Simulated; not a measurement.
# Nudged elastic band of BH3F

System: BH3F, multiplicity 2.
Method: UKS B3LYP-D4/def2-TZVP.

One setting was made poor on purpose. It belongs to a series of runs on one base structure; here: band between the two ends. Figures and captions count atoms from 1; the log counts them from 0 in places.

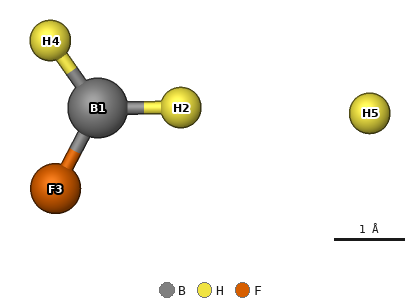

Fig. 1: The structure as given in the input (ball-and-stick view, seen at a tilt; atoms are numbered from 1 in the order of the input).

Input file:
```yaml
crystal:
  periodic: [false, false, false]
  atoms:
    - { symbol: B, position_ang: [-0.031456, 0.0, -0.24522] }
    - { symbol: H, position_ang: [-0.035052, 0.0, 0.947862] }
    - { symbol: F, position_ang: [1.139156, 0.0, -0.857971] }
    - { symbol: H, position_ang: [-1.014022, 0.0, -0.921787] }
    - { symbol: H, position_ang: [0.053975, 0.0, 3.662115] }
magnetization:
  spin_polarized: true
  initial_magnetization: 1
basis:
  gaussian: { orbitals: def2-TZVP }
hamiltonian:
  xc: b3lyp
  dispersion: d4
neb:
  order_check: false
  images: 7
  f_tol: 0.2
  max_iterations: 60
  final_atoms:
    - { symbol: B, position_ang: [0.04760396, -0.00019283, -0.66934955] }
    - { symbol: H, position_ang: [0.01056084, -0.00044807, 2.54308567] }
    - { symbol: F, position_ang: [1.1439292, 0.00018825, -1.37552769] }
    - { symbol: H, position_ang: [-1.03195329, 0.00024405, -1.1983124] }
    - { symbol: H, position_ang: [-0.05753971, 0.0002086, 3.28510296] }
  initial_path:
    images:
      - { positions_ang: [[-0.031456, 0.0, -0.24522], [-0.035052, 0.0, 0.947862], [1.139156, 0.0, -0.857971], [-1.014022, 0.0, -0.921787], [0.053975, 0.0, 3.662115]] }
      - { positions_ang: [[-0.02318565, 0.0, -0.18393211], [-0.02701424, 0.0, 1.07087761], [1.14106558, 0.0, -0.80759626], [-1.01726631, 0.0, -0.84091642], [0.03900162, 0.0, 3.34656618]] }
      - { positions_ang: [[-0.0149153, 0.0, -0.12264422], [-0.01897648, 0.0, 1.19389323], [1.14297517, 0.0, -0.75722153], [-1.02051062, 0.0, -0.76004584], [0.02402823, 0.0, 3.03101736]] }
      - { positions_ang: [[-0.00664495, 0.0, -0.06135632], [-0.01093872, 0.0, 1.31690884], [1.14488475, 0.0, -0.70684679], [-1.02375493, 0.0, -0.67917525], [0.00905485, 0.0, 2.71546853]] }
      - { positions_ang: [[0.0016254, 0.0, -6.843e-05], [-0.00290096, 0.0, 1.43992445], [1.14679434, 0.0, -0.65647206], [-1.02699924, 0.0, -0.59830467], [-0.00591854, 0.0, 2.39991971]] }
      - { positions_ang: [[0.01312004, -4.821e-05, -0.16738871], [0.00046449, -0.00011202, 1.71571476], [1.14607805, 4.706e-05, -0.83623597], [-1.02823775, 6.101e-05, -0.7483066], [-0.01882383, 5.215e-05, 2.62121552]] }
      - { positions_ang: [[0.02461468, -9.641e-05, -0.33470899], [0.00382994, -0.00022404, 1.99150506], [1.14536177, 9.412e-05, -1.01599987], [-1.02947626, 0.00012203, -0.89830853], [-0.03172913, 0.0001043, 2.84251134]] }
      - { positions_ang: [[0.03610932, -0.00014462, -0.50202927], [0.00719539, -0.00033606, 2.26729537], [1.14464549, 0.00014119, -1.19576378], [-1.03071478, 0.00018304, -1.04831047], [-0.04463442, 0.00015645, 3.06380715]] }
      - { positions_ang: [[0.04760396, -0.00019283, -0.66934955], [0.01056084, -0.00044807, 2.54308567], [1.1439292, 0.00018825, -1.37552769], [-1.03195329, 0.00024405, -1.1983124], [-0.05753971, 0.0002086, 3.28510296]] }
```

Machine: 2 threads of Arm Neoverse V2, 24 GiB of memory available, shared host.

Run as:
```bash
dft run input.yaml --threads 2 --pin off --max-ram 3072MiB --backend cpu --events-out ev --progress --plain --runs-dir out
```

Log:
```
Engine: dft, aarch64-unknown-linux-gnu
Functional definition: B3LYP
  parameter a0 = 0.2
  parameter ax = 0.72
  parameter ac = 0.81
  exchange = (1 - a0 - ax)*slater_x + ax*b88_x + a0*exact_x
  correlation = (1 - ac)*vwn_rpa_c + ac*lyp_c
457 factors; their error is unknown
mean field evaluation 1: about -3440.6818 eV, gradient 2.0e1 eV
mean field evaluation 2: about -3439.8126 eV, gradient 2.9e1 eV
mean field evaluation 4: about -3441.9663 eV, gradient 5.8e-1 eV
mean field evaluation 8: about -3441.9725 eV, gradient 9.9e-2 eV
mean field evaluation 16: about -3441.9725 eV, gradient 1.3e-5 eV
mean field -3441.97252124 eV, -126.4901571029 hartree, gradient 1.3e-5 eV, S^2 0.750077; 0 other end points of the search recorded, 0 dependent functions left out
the calculation of the forces begins
reference -3441.97274466 eV, -126.4901653134 hartree; 9, 8 occupied and 71, 72 virtual orbitals, 457 factors
457 factors; their error is unknown
mean field -3442.02321740 eV, -126.4920201522 hartree, gradient 2.4e-5 eV, S^2 0.751664; 0 other end points of the search recorded, 0 dependent functions left out
[... from here on the field's lines of each further geometry are left out, up to the last ...]
NEB iter   1: max|band force component| = 2.315e0 eV/Å  barrier→ = 0.3047 eV  barrier← = 0.3528 eV  Δτ_max = 0.1983 Å  (244 SCF iters)
NEB iter   2: max|band force component| = 1.574e0 eV/Å  barrier→ = 0.4651 eV  barrier← = 0.5133 eV  Δτ_max = 0.1386 Å  (214 SCF iters)
NEB iter   3: max|band force component| = 1.441e0 eV/Å  barrier→ = 0.3198 eV  barrier← = 0.3679 eV  Δτ_max = 0.0531 Å  (209 SCF iters)
NEB iter   4: max|band force component| = 4.607e-1 eV/Å  barrier→ = 0.2462 eV  barrier← = 0.2943 eV  CI = image 4  Δτ_max = 0.1578 Å  (203 SCF iters)
NEB iter   5: max|band force component| = 3.120e-1 eV/Å  barrier→ = 0.3051 eV  barrier← = 0.3533 eV  CI = image 4  Δτ_max = 0.0635 Å  (210 SCF iters)
NEB iter   6: max|band force component| = 4.814e-1 eV/Å  barrier→ = 0.2974 eV  barrier← = 0.3455 eV  CI = image 4  Δτ_max = 0.0318 Å  (210 SCF iters)
NEB iter   7: max|band force component| = 4.051e-1 eV/Å  barrier→ = 0.2968 eV  barrier← = 0.3450 eV  CI = image 4  Δτ_max = 0.0318 Å  (205 SCF iters)
NEB iter   8: max|band force component| = 2.368e-1 eV/Å  barrier→ = 0.2968 eV  barrier← = 0.3449 eV  CI = image 4  Δτ_max = 0.0300 Å  (202 SCF iters)
the calculation of the forces begins
reference -3442.01654925 eV, -126.4917751025 hartree; 9, 8 occupied and 71, 72 virtual orbitals, 457 factors
457 factors; their error is unknown
mean field evaluation 640: about -3441.6507 eV, gradient 1.3e-1 eV
mean field -3441.65080384 eV, -126.4783342064 hartree, gradient 1.3e-5 eV, S^2 0.757258; 1 other end points of the search recorded, 0 dependent functions left out
the calculation of the forces begins
reference -3441.65100353 eV, -126.4783415449 hartree; 9, 8 occupied and 71, 72 virtual orbitals, 457 factors
NEB iter   9: max|band force component| = 8.263e-2 eV/Å  barrier→ = 0.2968 eV  barrier← = 0.3449 eV  CI = image 4  Δτ_max = 0.0000 Å  (367 SCF iters)
```

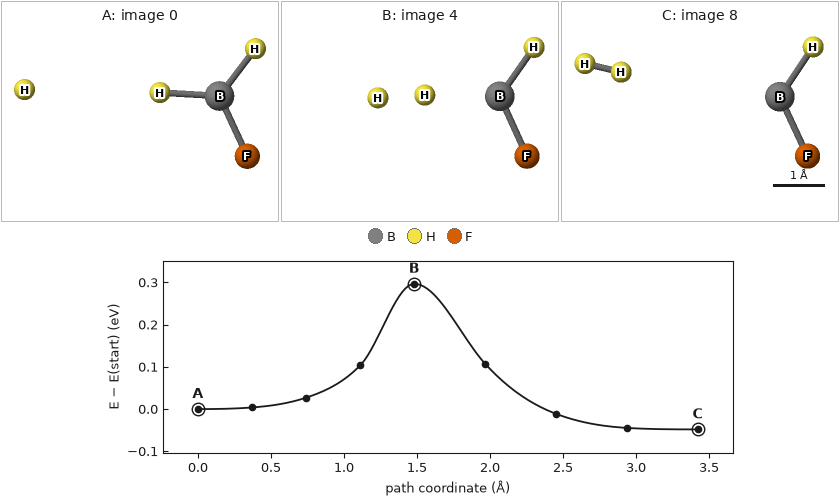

Fig. 2: Images of the last band (counted from 0; ball-and-stick, seen on its broad side) above the energy along the path; the line is a cubic interpolation that uses the forces. The highest image is number 4, 0.297 eV above the start and 0.345 eV above the end (the climbing image); the end lies 0.048 eV below the start. The path is 3.42 Å long. The band converged in 9 iterations.

```
Total energy: -3441.71729882 eV, -126.4807778519 hartree
Atom 0 at    -0.038107    -0.000396    -0.024536 Å, force     0.020173    -0.001320    -0.005676 eV/Å
Atom 1 at    -0.019455    -0.000629     1.479056 Å, force    -0.001627     0.000354     0.002469 eV/Å
Atom 2 at     1.140486     0.000268    -0.593354 Å, force    -0.014550     0.000422     0.003846 eV/Å
Atom 3 at    -1.032854     0.000230    -0.692085 Å, force    -0.002717     0.000521    -0.000007 eV/Å
Atom 4 at     0.062531     0.000527     2.415919 Å, force    -0.001279     0.000023    -0.000633 eV/Å
Dipole moment:    -0.128667    -0.000068    -0.162342 e Å
this run last wrote the band of iteration 9 to [file]
```

The last band as extended XYZ (Å, eV, eV/Å):
```
5
Properties=species:S:1:pos:R:3:forces:R:3 image=0 energy=-3442.01388
B    -0.0315    0.0000   -0.2452   -0.0022   0.0000   0.0002
H    -0.0351    0.0000    0.9479   -0.0007   0.0000   0.0058
F     1.1392    0.0000   -0.8580    0.0060   0.0000  -0.0034
H    -1.0140    0.0000   -0.9218   -0.0032   0.0000  -0.0025
H     0.0540    0.0000    3.6621    0.0002   0.0000   0.0000
5
Properties=species:S:1:pos:R:3:forces:R:3 image=1 energy=-3442.01006
B    -0.0382   -0.0004   -0.1626    0.0779  -0.0042  -0.0881
H    -0.0623   -0.0051    1.0300   -0.0019   0.0015   0.0093
F     1.1440    0.0019   -0.7568   -0.0568   0.0012   0.0477
H    -1.0063    0.0013   -0.8590   -0.0209   0.0015   0.0073
H     0.0755    0.0023    3.3333    0.0017   0.0000   0.0238
5
Properties=species:S:1:pos:R:3:forces:R:3 image=2 energy=-3441.98683
B    -0.0383   -0.0007   -0.0836    0.0192   0.0045  -0.0537
H    -0.0643   -0.0024    1.1123   -0.0073  -0.0018  -0.0260
F     1.1445    0.0010   -0.6710   -0.0140  -0.0013  -0.0045
H    -1.0103    0.0007   -0.7746   -0.0052  -0.0016  -0.0187
H     0.0809    0.0013    3.0019    0.0073   0.0001   0.1029
5
Properties=species:S:1:pos:R:3:forces:R:3 image=3 energy=-3441.91032
B    -0.0374    0.0000   -0.0101    0.0140   0.0017   0.0211
H    -0.0481    0.0004    1.2129   -0.0368  -0.0006  -0.2824
F     1.1403    0.0001   -0.6002   -0.0061  -0.0005  -0.0146
H    -1.0196   -0.0001   -0.6887    0.0086  -0.0006   0.0095
H     0.0774   -0.0003    2.6711    0.0203   0.0000   0.2664
5
Properties=species:S:1:pos:R:3:forces:R:3 image=4 energy=-3441.71710
B    -0.0381   -0.0004   -0.0245    0.0202  -0.0013  -0.0057
H    -0.0195   -0.0006    1.4791   -0.0016   0.0004   0.0025
F     1.1405    0.0003   -0.5934   -0.0146   0.0004   0.0038
H    -1.0329    0.0002   -0.6921   -0.0027   0.0005   0.0000
H     0.0625    0.0005    2.4159   -0.0013   0.0000  -0.0006
5
Properties=species:S:1:pos:R:3:forces:R:3 image=5 energy=-3441.90637
B    -0.0565   -0.0067   -0.2107   -0.0150  -0.0150  -0.1479
H    -0.0050   -0.0024    1.8203    0.0117  -0.0021   0.2731
F     1.1434    0.0027   -0.7216    0.0019   0.0056  -0.1022
H    -1.0451    0.0034   -0.8871   -0.0100   0.0072  -0.1544
H     0.0758    0.0030    2.5840    0.0114   0.0043   0.1314
5
Properties=species:S:1:pos:R:3:forces:R:3 image=6 energy=-3442.02495
B    -0.0807   -0.0115   -0.3828    0.0072  -0.0065  -0.0543
H     0.0004   -0.0048    2.0927    0.0021  -0.0009   0.0749
F     1.1361    0.0046   -0.8526   -0.0143   0.0023  -0.0312
H    -1.0369    0.0061   -1.1088   -0.0021   0.0033  -0.0588
H     0.0938    0.0056    2.8366    0.0071   0.0018   0.0694
5
Properties=species:S:1:pos:R:3:forces:R:3 image=7 energy=-3442.05843
B    -0.0736   -0.0035   -0.5561    0.0089  -0.0002  -0.0127
H     0.0011   -0.0021    2.3590    0.0010   0.0000   0.0144
F     1.1389    0.0016   -1.0369   -0.0096   0.0000  -0.0040
H    -1.0317    0.0019   -1.2822   -0.0007   0.0001  -0.0114
H     0.0779    0.0021    3.1011    0.0004   0.0000   0.0137
5
Properties=species:S:1:pos:R:3:forces:R:3 image=8 energy=-3442.06203
B     0.0476   -0.0002   -0.6694    0.0005   0.0000   0.0041
H     0.0106   -0.0004    2.5431   -0.0006   0.0000  -0.0011
F     1.1439    0.0002   -1.3755    0.0051   0.0000  -0.0022
H    -1.0320    0.0002   -1.1983   -0.0059   0.0000  -0.0031
H    -0.0575    0.0002    3.2851    0.0008   0.0000   0.0022
```

Key numbers:

```tsv
quantity	value
outcome	converged
highest image above the start	0.297 eV
highest image above the end	0.345 eV
wall time	53 s (CPU time 1.7 min)
peak memory	0.12 GiB
```

Remarks:

A deliberately poor setting: loose force. Whether the highest image is a saddle point, and of what order, was not checked.
